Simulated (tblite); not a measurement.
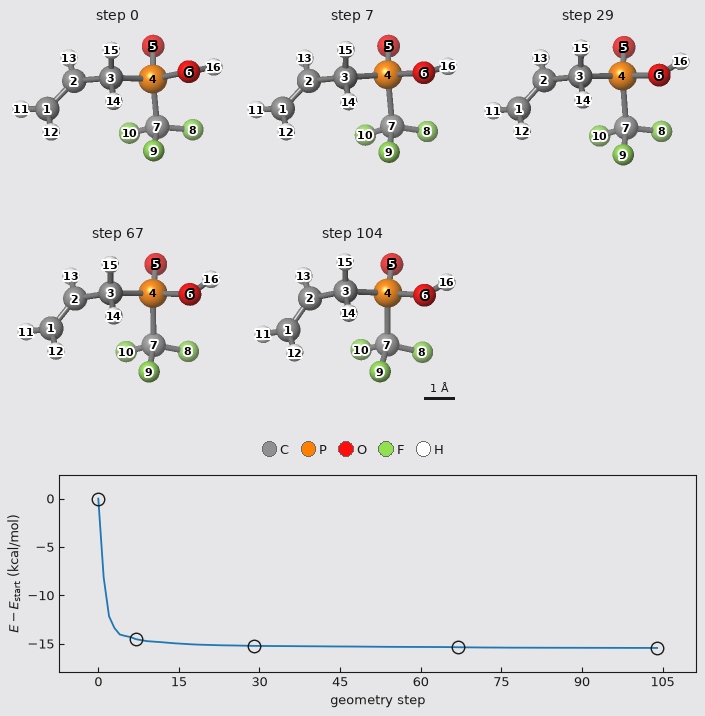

Frames of a relaxation of C₄H₆F₃O₂P, marked on the history of the run. Style: ball-and-stick. Shown at a tilt.

The calculation used GFN2-xTB geometry optimisation, gas phase in tblite. 

Question: What happens along the run?

Answer: The largest move after the best rigid fit is that of H11, 0.36 Å. Largest moves by element: H 0.36 Å, F 0.34 Å, C 0.24 Å, O 0.19 Å, P 0.16 Å. Near-neighbour distances that change, for instance: P4–C7 1.749 → 1.894 Å, P4–O5 1.505 → 1.459 Å, P4–O6 1.639 → 1.599 Å, C1–C2 1.344 → 1.320 Å. Among the angles between lasting bonds that change: O5–P4–C7 118.6° → 111.4°, C3–P4–O5 113.2° → 120.0°, O5–P4–O6 107.6° → 113.9°. Among other motions, groups turn about P4–O6 by about 30°. The energy falls by 15.4 kcal/mol in 104 geometry steps. Cost: 0.76 s on 1 thread of Arm Neoverse V1, on a shared host. From step 0 to 7: P4 moves most (0.15 Å), energy −14.5 kcal/mol. From step 7 to 29: H16 moves most (0.19 Å), energy −0.69 kcal/mol. From step 29 to 67: F and H atoms move most (0.15 Å), energy −0.14 kcal/mol. From step 67 to 104: F and H atoms move most (0.14 Å), energy −0.07 kcal/mol.

```
step  E − E(0), kcal/mol
   0                0.00
   1               -8.13
   2              -12.16
   3              -13.37
   4              -14.04
   5              -14.19
   6              -14.31
   7              -14.52
   8              -14.63
   9              -14.72
  10              -14.77
  15              -14.98
  20              -15.11
  25              -15.18
  30              -15.22
  35              -15.24
  40              -15.26
  45              -15.28
  50              -15.30
  55              -15.32
  59              -15.33
  64              -15.34
  69              -15.37
  74              -15.39
  79              -15.41
  84              -15.41
  89              -15.42
  94              -15.42
  99              -15.43
 104              -15.43
```
